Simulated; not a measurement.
## Σ3 (112) boundary in fcc Cu: structure and resistance

Wanted: what the Σ3 (112) boundary in fcc Cu costs an interconnect.

Calculated with an electronic-structure code; plane-wave DFT, r2SCAN, PAW files; relaxation of a bicrystal slab with its lowest layers held; PAW set soft_1, in the first sound run; inputs show where later runs differ.

## Step 1: The structure

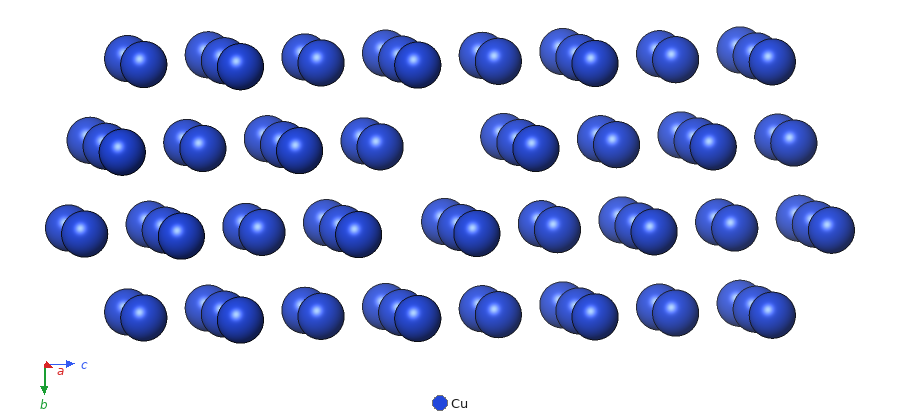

The starting structure, seen from the side, with the c axis across the page (copper blue). 2×1×1 cells are drawn. Some periodic images of atoms are drawn too.

The cell holds 25 atoms: 25 Cu. Its edges and angles: a = 2.556 Å, b = 6.261 Å, c = 29.448 Å, α = 90.0°, β = 90.0°, γ = 90.0°. It derives from Cu. built on the (1 1 2) plane; 2 overlapping atoms removed and the grains opened by 0 Å. Vacuum lies along c.

## Step 2: Relaxing the bicrystal

The boundary is built by mirroring the lower grain in the boundary plane and removing any atoms that overlap. A thin bicrystal slab is relaxed first, with the lowest layers held and the upper grain free to shift and open.

Contents of input.yaml:

```yaml
crystal:
  lattice:
    - [2.5561627297, 0.0, 0.0]
    - [0.0, 6.2612943873, 0.0]
    - [0.0, 0.0, 29.4475155]
  atoms:
    - { symbol: Cu, position: [0.4999999998, 0.6666666667, 0.1697936113] }
    - { symbol: Cu, position: [0.9999999998, 0.3333333333, 0.1948517735] }
    - { symbol: Cu, position: [0.4999999998, 0.0, 0.2199099357] }
    - { symbol: Cu, position: [0.9999999998, 0.6666666667, 0.2449680979] }
    - { symbol: Cu, position: [0.4999999999, 0.3333333333, 0.2700262601] }
    - { symbol: Cu, position: [0.9999999999, 0.0, 0.2950844223] }
    - { symbol: Cu, position: [0.4999999999, 0.6666666667, 0.3201425845] }
    - { symbol: Cu, position: [0.9999999999, 0.3333333333, 0.3452007467] }
    - { symbol: Cu, position: [0.4999999999, 0.0, 0.3702589089] }
    - { symbol: Cu, position: [1.0, 0.6666666667, 0.3953170711] }
    - { symbol: Cu, position: [0.5, 0.3333333333, 0.4203752334] }
    - { symbol: Cu, position: [0.0, 0.0, 0.4454333956] }
    - { symbol: Cu, position: [1.0, 0.6666666667, 0.49554972] }
    - { symbol: Cu, position: [0.4999999999, 0.0, 0.5206078822] }
    - { symbol: Cu, position: [0.9999999999, 0.3333333333, 0.5456660444] }
    - { symbol: Cu, position: [0.4999999999, 0.6666666667, 0.5707242066] }
    - { symbol: Cu, position: [0.9999999999, 0.0, 0.5957823688] }
    - { symbol: Cu, position: [0.4999999999, 0.3333333333, 0.620840531] }
    - { symbol: Cu, position: [0.9999999998, 0.6666666667, 0.6458986932] }
    - { symbol: Cu, position: [0.4999999998, 0.0, 0.6709568554] }
    - { symbol: Cu, position: [0.9999999998, 0.3333333333, 0.6960150176] }
    - { symbol: Cu, position: [0.4999999998, 0.6666666667, 0.7210731798] }
    - { symbol: Cu, position: [0.9999999998, 0.0, 0.746131342] }
    - { symbol: Cu, position: [0.4999999997, 0.3333333333, 0.7711895043] }
    - { symbol: Cu, position: [0.9999999997, 0.6666666667, 0.7962476665] }
kpoints:
  mp_grid: { grid: [9, 4, 1] }
hamiltonian:
  xc: r2scan
  pseudopotentials: { kind: paw, paw: { folder: soft_1 } }
scf:
  occupations: { method: fermi_dirac, width: 0.1 }
relax:
  f_tol: 0.03
  max_steps: 80
  constraints: [{ sites: [0, 1, 2, 3, 4] }]
```

Started as:

```sh
$ dft run input.yaml --threads 4 --pin off --max-ram 15360MiB --backend cpu --events-out ev --progress --plain --runs-dir out
```

Numbers of over 12 decimals in the logs are rounded to 6 here.

What it wrote:

```text
Engine: dft, aarch64-unknown-linux-gnu
Pseudopotentials: kind: paw
Pseudopotential: Cu, paw, valence charge 19, recommended cutoff 500 eV (meta_gga), soft_1/Cu.paw
Functional definition: r2SCAN
  parameter k0 = 0.174
  parameter k1 = 0.065
  parameter a1 = 4.9479
  exchange = r2scan_x(k0 = k0, k1 = k1, a1 = a1)
  correlation = r2scan_c
Crystal: 25 atoms, lattice volume = 471.304 Å³
Basis set: ecut = 500 eV, 12005 PW (Γ), exchange–correlation on 80×192×864 points (64 copies of the dense FFT grid, shifted against one another)
Bands: 285, of which v1, the nominal top of the filled ones, is band 238 counted from 1 (237 counted from 0)
Symmetry: 2 space group operations
Space group: Pm (ITA 6), of the structure as read, at distance tolerance 7.8e-5 Å
k-points: 15 of 36 (time reversal used)
Non-local potential: Cu, projectors of the file, l = 0: 3, l = 1: 2, l = 2: 3, l = 3: 1
PAW form: soft (Blöchl's): semilocal exchange-correlation on the pseudo side does not see the compensation charge
PAW frozen core: Cu, regenerated for the run's functional (the file was generated under x = pbe(κ = 0.804, μ = 0.219515), c = pbe(β = 0.066725))
PAW one-centre angular grid: Cu, 590 points (default); XC on 160 Gauss nodes
Initial density: superposition of atomic densities (neutral atoms: chi_scale 0, normalization atom)
Initial wavefunctions: pseudopotential atomic-orbital guess
Functional: x = r2scan, c = r2scan; τ floored in thin density (d = 2e-4 eV/Å³)
SCF iter   1: F=—  HF=-165787.005973 eV  |F-HF|=—  |Δ(HF+E_count)|=         —  Δρ=1.51e-1  dr2=6.71e1  dr2_τ=7.79e-2  ethr=3.10e-3  ⟨swp⟩=5.8  Hψ=15367  notcnv=0  defer=188
preconditioner: auto → LDOS  [metal: Δε(μ)=0.027 eV  Ē_g=8.661 eV  σ=0.100 eV  W_gap=0.07  n_scr=154 (ndim 8)  ℏωp=28.4 eV  f_vac=0.330  D(μ)=10.03/eV (n_scr^D=48)  β→1.0]
SCF iter   2: F=—  HF=-165855.016608 eV  |F-HF|=—  |Δ(HF+E_count)|=    6.80e1  Δρ=3.13e-1  dr2=2.50e2  dr2_τ=2.61e0  ethr=3.10e-3  ⟨swp⟩=4.0  Hψ=11235  notcnv=0  defer=453  recentre
SCF iter   3: F=—  HF=-165777.045820 eV  |F-HF|=—  |Δ(HF+E_count)|=    7.80e1  Δρ=4.59e-2  dr2=6.47e0  dr2_τ=5.03e-2  ethr=3.10e-3  ⟨swp⟩=4.0  Hψ=11072  notcnv=0  defer=473
SCF iter   4: F=—  HF=-165776.223279 eV  |F-HF|=—  |Δ(HF+E_count)|=   8.23e-1  Δρ=1.10e-2  dr2=3.18e-1  dr2_τ=4.85e-3  ethr=1.36e-3  ⟨swp⟩=2.1  Hψ=7040  notcnv=0  defer=468
SCF iter   5: F=—  HF=-165776.204672 eV  |F-HF|=—  |Δ(HF+E_count)|=   1.86e-2  Δρ=4.71e-3  dr2=5.34e-2  dr2_τ=1.08e-3  ethr=6.69e-5  ⟨swp⟩=2.0  Hψ=8351  notcnv=0  defer=468
SCF iter   6: F=—  HF=-165776.245447 eV  |F-HF|=—  |Δ(HF+E_count)|=   4.08e-2  Δρ=1.77e-3  dr2=7.55e-3  dr2_τ=2.24e-4  ethr=1.12e-5  ⟨swp⟩=2.1  Hψ=6100  notcnv=0  defer=468
SCF iter   7: F=—  HF=-165776.261679 eV  |F-HF|=—  |Δ(HF+E_count)|=   1.62e-2  Δρ=1.27e-3  dr2=4.51e-3  dr2_τ=4.79e-5  ethr=1.59e-6  ⟨swp⟩=3.3  Hψ=8689  notcnv=0  defer=468
SCF iter   8: F=—  HF=-165776.261942 eV  |F-HF|=—  |Δ(HF+E_count)|=   2.62e-4  Δρ=2.42e-4  dr2=5.28e-4  dr2_τ=4.13e-6  ethr=9.50e-7  ⟨swp⟩=2.0  Hψ=6028  notcnv=0  defer=468
SCF iter   9: F=—  HF=-165776.262023 eV  |F-HF|=—  |Δ(HF+E_count)|=   8.08e-5  Δρ=1.08e-4  dr2=7.53e-5  dr2_τ=5.65e-7  ethr=1.11e-7  ⟨swp⟩=2.0  Hψ=5959  notcnv=0  defer=468
SCF iter  10: F=-165776.262041 eV  HF=-165776.262055 eV  |F-HF|=1.40e-5  |Δ(HF+E_count)|=   3.28e-5  Δρ=8.64e-5  dr2=1.99e-5  dr2_τ=2.66e-7  ethr=4.74e-9  ⟨swp⟩=4.1  Hψ=13598  notcnv=0
SCF 1 converged in 10 iterations: F = -165776.262041 eV  dr2 = 1.99e-5
  greatest PAW one-centre occupation: 1.002 electrons in one spin orbital (limit 2), on the Cu atom at site 0 (counted from 0), in its partial waves of l = 0
relax step   1: F+E_penalty+E_count = -165776.26204134 eV  Δ(F+E_penalty+E_count) = +0.000e0 eV  max|allowed force component| = 7.024e-1 eV/Å  Δτ_max = 0.0000 Å  (10 SCF iters, dr2 threshold 2.25e-5 eV, accepted)
Initial density: handed on by an earlier stage of this run
Initial wavefunctions: those handed on with the density
iter 1 solved again at ethr=5.96e-4 eV; its pass at ethr=3.10e-3 eV (dr2=2.83e0 eV) is discarded
SCF iter   1: F=—  HF=-165770.411403 eV  |F-HF|=—  |Δ(HF+E_count)|=         —  Δρ=1.58e-2  dr2=2.81e0  dr2_τ=9.81e0  ethr=5.96e-4  ⟨swp⟩=1.3  Hψ=17975  notcnv=0  defer=318
preconditioner: auto → LDOS  [metal: Δε(μ)=0.018 eV  Ē_g=9.317 eV  σ=0.100 eV  W_gap=0.05  n_scr=154 (ndim 8)  ℏωp=28.4 eV  f_vac=0.331  D(μ)=7.79/eV (n_scr^D=42)  β→1.0]
SCF iter   2: F=—  HF=-165776.563217 eV  |F-HF|=—  |Δ(HF+E_count)|=    6.15e0  Δρ=1.20e-2  dr2=8.08e-1  dr2_τ=3.59e-3  ethr=5.92e-4  ⟨swp⟩=2.9  Hψ=7637  notcnv=0  defer=318
SCF iter   3: F=—  HF=-165776.556807 eV  |F-HF|=—  |Δ(HF+E_count)|=   6.41e-3  Δρ=1.16e-2  dr2=3.52e-1  dr2_τ=3.95e-3  ethr=1.70e-4  ⟨swp⟩=2.1  Hψ=8103  notcnv=0  defer=442
SCF iter   4: F=—  HF=-165776.476235 eV  |F-HF|=—  |Δ(HF+E_count)|=   8.06e-2  Δρ=2.13e-3  dr2=3.33e-2  dr2_τ=2.38e-4  ethr=7.40e-5  ⟨swp⟩=2.1  Hψ=7576  notcnv=0  defer=476
SCF iter   5: F=—  HF=-165776.478475 eV  |F-HF|=—  |Δ(HF+E_count)|=   2.24e-3  Δρ=1.18e-3  dr2=7.95e-3  dr2_τ=7.19e-5  ethr=7.01e-6  ⟨swp⟩=2.5  Hψ=6049  notcnv=0  defer=476
SCF iter   6: F=—  HF=-165776.478577 eV  |F-HF|=—  |Δ(HF+E_count)|=   1.02e-4  Δρ=7.06e-4  dr2=2.07e-3  dr2_τ=1.97e-5  ethr=1.67e-6  ⟨swp⟩=2.0  Hψ=7224  notcnv=0  defer=476
SCF iter   7: F=—  HF=-165776.478401 eV  |F-HF|=—  |Δ(HF+E_count)|=   1.76e-4  Δρ=1.38e-4  dr2=2.42e-4  dr2_τ=1.50e-6  ethr=4.36e-7  ⟨swp⟩=2.0  Hψ=6075  notcnv=0  defer=476
SCF iter   8: F=—  HF=-165776.478438 eV  |F-HF|=—  |Δ(HF+E_count)|=   3.67e-5  Δρ=1.30e-4  dr2=9.24e-5  dr2_τ=5.80e-7  ethr=5.10e-8  ⟨swp⟩=2.1  Hψ=5841  notcnv=0  defer=476
SCF iter   9: F=-165776.478424 eV  HF=-165776.478434 eV  |F-HF|=9.68e-6  |Δ(HF+E_count)|=   4.06e-6  Δρ=2.94e-5  dr2=1.19e-5  dr2_τ=4.45e-8  ethr=6.49e-9  ⟨swp⟩=3.0  Hψ=16197  notcnv=0
SCF 2 converged in 9 iterations: F = -165776.478424 eV  dr2 = 1.19e-5
relax step   2: F+E_penalty+E_count = -165776.47842394 eV  Δ(F+E_penalty+E_count) = -2.164e-1 eV  max|allowed force component| = 4.639e-1 eV/Å  Δτ_max = 0.1902 Å  (9 SCF iters, dr2 threshold 3.08e-5 eV, accepted)
iter 1 solved again at ethr=3.84e-4 eV; its pass at ethr=3.10e-3 eV (dr2=1.83e0 eV) is discarded
SCF iter   1: F=—  HF=-165770.947220 eV  |F-HF|=—  |Δ(HF+E_count)|=         —  Δρ=1.51e-2  dr2=1.83e0  dr2_τ=9.33e0  ethr=3.84e-4  ⟨swp⟩=1.3  Hψ=17637  notcnv=0  defer=402
preconditioner: auto → LDOS  [metal: Δε(μ)=0.012 eV  Ē_g=9.342 eV  σ=0.100 eV  W_gap=0.03  n_scr=154 (ndim 8)  ℏωp=28.4 eV  f_vac=0.336  D(μ)=7.85/eV (n_scr^D=42)  β→1.0]
[...]
relax step  15: F+E_penalty+E_count = -165777.40839720 eV  Δ(F+E_penalty+E_count) = -4.606e-2 eV  max|allowed force component| = 1.144e-1 eV/Å  Δτ_max = 0.1946 Å  (9 SCF iters, dr2 threshold 1.10e-5 eV, accepted)
relax step  16: F+E_penalty+E_count = -165777.42079621 eV  Δ(F+E_penalty+E_count) = -1.240e-2 eV  max|allowed force component| = 2.114e-2 eV/Å  Δτ_max = 0.1241 Å  (10 SCF iters, dr2 threshold 1.31e-5 eV, accepted)
relax step  17: F+E_penalty+E_count = -165777.42079674 eV  Δ(F+E_penalty+E_count) = -5.333e-7 eV  max|allowed force component| = 2.110e-2 eV/Å  Δτ_max = 0.0000 Å  (3 SCF iters, accepted)
relax step  18: F+E_penalty+E_count = -165777.42676586 eV  Δ(F+E_penalty+E_count) = -5.969e-3 eV  max|allowed force component| = 5.667e-2 eV/Å  Δτ_max = 0.1581 Å  (12 SCF iters, accepted)
relax step  19: F+E_penalty+E_count = -165777.42755674 eV  Δ(F+E_penalty+E_count) = -7.909e-4 eV  max|allowed force component| = 7.972e-2 eV/Å  Δτ_max = 0.1398 Å  (9 SCF iters, dr2 threshold 3.20e-6 eV, accepted)
relax step  20: F+E_penalty+E_count = -165777.42973035 eV  Δ(F+E_penalty+E_count) = -2.174e-3 eV  max|allowed force component| = 6.640e-2 eV/Å  Δτ_max = 0.0489 Å  (9 SCF iters, dr2 threshold 6.35e-6 eV, accepted)
relax step  21: F+E_penalty+E_count = -165777.43093954 eV  Δ(F+E_penalty+E_count) = -1.209e-3 eV  max|allowed force component| = 1.403e-2 eV/Å  Δτ_max = 0.0327 Å  (9 SCF iters, dr2 threshold 3.06e-6 eV, accepted)
iter 1 solved again at ethr=3.22e-10 eV; its pass at ethr=3.10e-3 eV (dr2=1.53e-6 eV) is discarded
SCF iter   1: F=—  HF=-165777.430941 eV  |F-HF|=—  |Δ(HF+E_count)|=         —  Δρ=1.74e-5  dr2=1.53e-6  dr2_τ=1.41e-8  ethr=3.22e-10  ⟨swp⟩=1.0  Hψ=10024  notcnv=0  defer=473
preconditioner: auto → LDOS  [metal: Δε(μ)=0.045 eV  Ē_g=9.595 eV  σ=0.100 eV  W_gap=0.11  n_scr=154 (ndim 8)  ℏωp=28.4 eV  f_vac=0.364  D(μ)=7.63/eV (n_scr^D=42)  β→1.0]
SCF iter   2: F=—  HF=-165777.430941 eV  |F-HF|=—  |Δ(HF+E_count)|=   6.70e-7  Δρ=3.49e-5  dr2=3.46e-6  dr2_τ=2.85e-8  ethr=3.22e-10  ⟨swp⟩=2.0  Hψ=7343  notcnv=0  defer=473  recentre
SCF iter   3: F=—  HF=-165777.430941 eV  |F-HF|=—  |Δ(HF+E_count)|=   5.29e-7  Δρ=1.40e-5  dr2=5.54e-7  dr2_τ=5.47e-9  ethr=3.22e-10  ⟨swp⟩=2.0  Hψ=7357  notcnv=0  defer=473
SCF iter   4: F=-165777.430941 eV  HF=-165777.430941 eV  |F-HF|=1.16e-8  |Δ(HF+E_count)|=   7.78e-8  Δρ=2.40e-6  dr2=1.70e-8  dr2_τ=2.42e-10  ethr=2.11e-11  ⟨swp⟩=3.0  Hψ=17874  notcnv=0
SCF 22 converged in 4 iterations: F = -165777.430941 eV  dr2 = 1.70e-8
relax step  22: F+E_penalty+E_count = -165777.43094062 eV  Δ(F+E_penalty+E_count) = -1.087e-6 eV  max|allowed force component| = 1.406e-2 eV/Å  Δτ_max = 0.0000 Å  (4 SCF iters, accepted)
iter 1 solved again at ethr=3.56e-12 eV; its pass at ethr=3.10e-3 eV (dr2=1.69e-8 eV) is discarded
SCF iter   1: F=—  HF=-165777.430941 eV  |F-HF|=—  |Δ(HF+E_count)|=         —  Δρ=2.40e-6  dr2=1.70e-8  dr2_τ=2.41e-10  ethr=3.56e-12  ⟨swp⟩=1.9  Hψ=16340  notcnv=0  defer=438
preconditioner: auto → LDOS  [metal: Δε(μ)=0.045 eV  Ē_g=9.592 eV  σ=0.100 eV  W_gap=0.11  n_scr=154 (ndim 8)  ℏωp=28.4 eV  f_vac=0.364  D(μ)=7.63/eV (n_scr^D=42)  β→1.0]
SCF iter   2: F=—  HF=-165777.430941 eV  |F-HF|=—  |Δ(HF+E_count)|=   3.25e-8  Δρ=6.98e-6  dr2=1.33e-7  dr2_τ=1.02e-9  ethr=3.56e-12  ⟨swp⟩=4.0  Hψ=13525  notcnv=0  recentre
SCF iter   3: F=-165777.430941 eV  HF=-165777.430941 eV  |F-HF|=3.11e-9  |Δ(HF+E_count)|=   2.86e-8  Δρ=4.39e-7  dr2=1.02e-9  dr2_τ=1.33e-11  ethr=3.56e-12  ⟨swp⟩=2.1  Hψ=13595  notcnv=0
SCF 23 converged in 3 iterations: F = -165777.430941 eV  dr2 = 1.02e-9
SCF converged after 3 iterations
Free energy (F): -165777.430941 eV
Harris-Foulkes:  -165777.430941 eV  (|F-HF|=3.11e-9)
Internal energy: -165777.184430 eV  (E = F + TS)
E sigma→0 (E₀):  -165777.307685 eV
Entropy (-TS):   -0.246511 eV (-9.860 meV/atom)
Fermi energy:    8.450913 eV
--- Per-component energies (eV) ---
  E_band       = -13497.724397
  E_kinetic    = 6516.639103
  E_local      = -1044024.356360  (includes V_loc(G=0)·N_el)
  E_nonlocal   = 22480.521672
  E_hartree    = 511686.383437
  E_xc         = -1556.928362
  E_vxc        = -2270.908092  (∫ρ·V_xc dr)
  E_paw        = -45826.689268  (= ΣΔE_a)
  E_vpaw       = -19718.763108  (= ΣTr[D̂ρ^β])
  E_aug_tail   = 0.010297  (compensation charges beyond the density's cutoff)
  E_vtau       = 146.362416  (kinetic-family band-sum trace: ∫τ·v_τ [+ j·A + Jᵃ·Aᵃ] dr)
  E_ewald      = 384954.762719
  E_core_change = -7.527669  (= ΣΔE_core)
  E_smearing   = -0.246511  (= −TS)
  E_closure    = -0.000000  (closes the sum)
  Σ components = -165777.430941   (vs F -165777.430941, Δ=0.00e0)
--- Forces (eV/Å), atoms counted from 1 ---
  atom   1  Cu     0.00000000    -0.19552216     0.69177297
  atom   2  Cu     0.00000000     0.14271833     0.16421540
  atom   3  Cu     0.00000000     0.04653462    -0.24961219
  atom   4  Cu     0.00000000     0.07336599    -0.52926110
  atom   5  Cu     0.00000000    -0.06394658    -0.07158526
  atom   6  Cu     0.00000000     0.00232501     0.00005417
  atom   7  Cu     0.00000000    -0.00192256    -0.00303278
  atom   8  Cu     0.00000000    -0.00217705    -0.00039136
  atom   9  Cu     0.00000000     0.00415666    -0.00796444
  atom  10  Cu     0.00000000     0.00102618    -0.00016089
  atom  11  Cu     0.00000000    -0.00332515     0.00142537
  atom  12  Cu     0.00000000     0.00725930     0.00752027
  atom  13  Cu     0.00000000    -0.00031547     0.00258052
  atom  14  Cu     0.00000000     0.00874540    -0.00079005
  atom  15  Cu     0.00000000    -0.01272341     0.00681975
  atom  16  Cu     0.00000000    -0.00281428    -0.00178542
  atom  17  Cu     0.00000000     0.00784007    -0.01405642
  atom  18  Cu     0.00000000    -0.00703238    -0.00675838
  atom  19  Cu     0.00000000     0.00679283    -0.00140298
  atom  20  Cu     0.00000000    -0.00192099    -0.00383170
  atom  21  Cu     0.00000000    -0.00840555    -0.00005339
  atom  22  Cu     0.00000000     0.00341335     0.00889438
  atom  23  Cu     0.00000000    -0.00280418     0.00258033
  atom  24  Cu     0.00000000    -0.00190495     0.00875295
  atom  25  Cu     0.00000000     0.00063300    -0.00393300
  max |Σ_I F_I| component: 3.95e-6 eV/Å
--- Relaxed structure (22 steps of the walk, 22 accepted, 0 SCFs on fresh bases) ---
  F+E_penalty+E_count = -165777.43094062 eV   max|allowed force component| = 1.406e-2 eV/Å
  atoms:
    - { symbol: Cu, position: [0.500000, 0.666667, 0.169794] }
    - { symbol: Cu, position: [1.000000, 0.3333333333, 0.1948517735] }
    - { symbol: Cu, position: [0.500000, 0.0, 0.2199099357] }
    - { symbol: Cu, position: [1.000000, 0.666667, 0.244968] }
    - { symbol: Cu, position: [0.500000, 0.3333333333, 0.2700262601] }
    - { symbol: Cu, position: [1.000000, 0.00269881, 0.293681] }
    - { symbol: Cu, position: [0.500000, 0.668994, 0.317332] }
    - { symbol: Cu, position: [1.000000, 0.338630, 0.345272] }
    - { symbol: Cu, position: [0.500000, 0.00949315, 0.366598] }
    - { symbol: Cu, position: [1.000000, 0.676177, 0.389613] }
    - { symbol: Cu, position: [0.500000, 0.351874, 0.422406] }
    - { symbol: Cu, position: [-2.2204460487333252e-17, 0.00418159, 0.438555] }
    - { symbol: Cu, position: [1.000000, 0.634386, 0.470563] }
    - { symbol: Cu, position: [0.500000, -0.072844, 0.510242] }
    - { symbol: Cu, position: [1.000000, 0.271728, 0.499779] }
    - { symbol: Cu, position: [0.500000, 0.558580, 0.542671] }
    - { symbol: Cu, position: [1.000000, -0.150084, 0.582820] }
    - { symbol: Cu, position: [0.500000, 0.193208, 0.573918] }
    - { symbol: Cu, position: [1.000000, 0.482660, 0.615059] }
    - { symbol: Cu, position: [0.500000, -0.224742, 0.655244] }
    - { symbol: Cu, position: [1.000000, 0.116715, 0.646957] }
    - { symbol: Cu, position: [0.500000, 0.407503, 0.687242] }
    - { symbol: Cu, position: [1.000000, -0.302451, 0.727213] }
    - { symbol: Cu, position: [0.500000, 0.035423, 0.720728] }
    - { symbol: Cu, position: [1.000000, 0.329123, 0.755995] }
```

Run time: 57 min. Hardware: 4 threads of Arm Neoverse V1, shared host; peak memory 4.7 GiB.

The steps of the relaxation:

```tsv
step	energy less that of the first step (eV)	largest force component (eV/Å)
1	0.0000	0.7024
2	-0.2164	0.4639
3	-0.4296	0.2171
4	-0.6130	0.1353
5	-0.7220	0.1096
6	-0.7989	0.0971
7	-0.8505	0.1486
8	-0.8848	0.0786
9	-0.9023	0.0761
10	-0.9210	0.0712
11	-0.9482	0.0868
12	-0.9869	0.0759
13	-1.0385	0.1018
14	-1.1003	0.1051
15	-1.1464	0.1144
16	-1.1588	0.0211
17	-1.1588	0.0211
18	-1.1647	0.0567
19	-1.1655	0.0797
20	-1.1677	0.0664
21	-1.1689	0.0140
22	-1.1689	0.0141
```

Forces are held to the 2 operations that the run works with; a distortion that breaks them can't arise in this run.

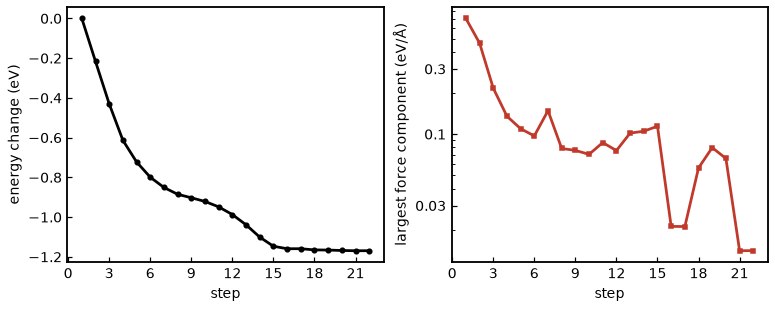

Energy and largest force along the relaxation.

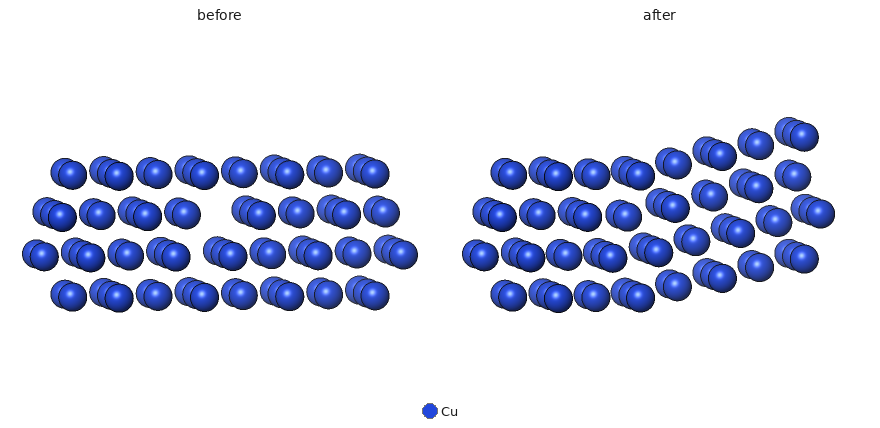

Before and after, at one scale.

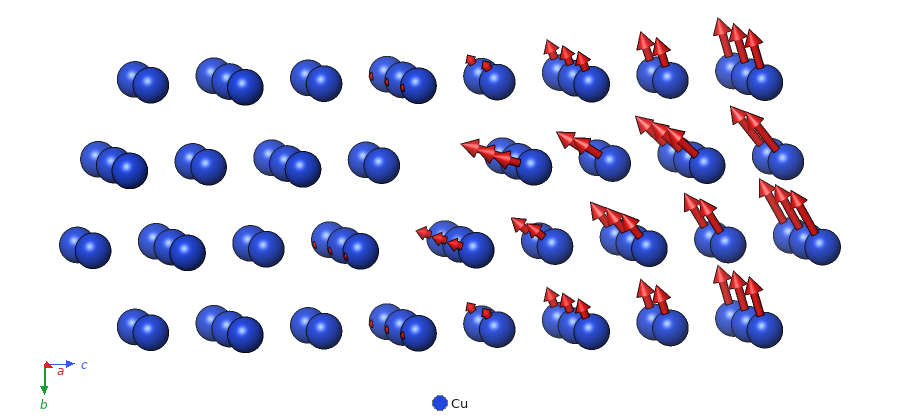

Displacements in the relaxation, scaled; the longest in the cell stands for 2.42 Å. 2×1×1 cells are drawn. Some periodic images of atoms are drawn too.

The atoms that moved most (Å):

```tsv
atom	dx	dy	dz	length
Cu25	0.000	-2.113	-1.185	2.423
Cu24	0.000	-1.865	-1.486	2.385
Cu21	0.000	-1.356	-1.445	1.982
Cu23	0.000	-1.894	-0.557	1.974
Cu22	0.000	-1.623	-0.996	1.904
Cu18	0.000	-0.877	-1.382	1.637
Cu20	0.000	-1.407	-0.463	1.481
Cu19	0.000	-1.152	-0.908	1.467
```

Numbers from this step:

| Property | Result |
| --- | --- |
| free energy | -165777.4309 eV |
| energy at zero smearing | -165777.3077 eV |
| Fermi energy | 8.451 eV |

The largest force component on a free atom ends at 0.014 eV/Å, under the tolerance of 0.03, after 22 steps.

(Continued in part 2 of 3.)

[Logs are printed without paths, hosts, clocks, repeated set-up lines and the standing remarks that a program may print on its own settings, such as how far it seeks lower states.]

[Hosts, paths, dates, database ids (printed as entryN), source tags and the programs' standing remarks are cut or masked in the printed files.]
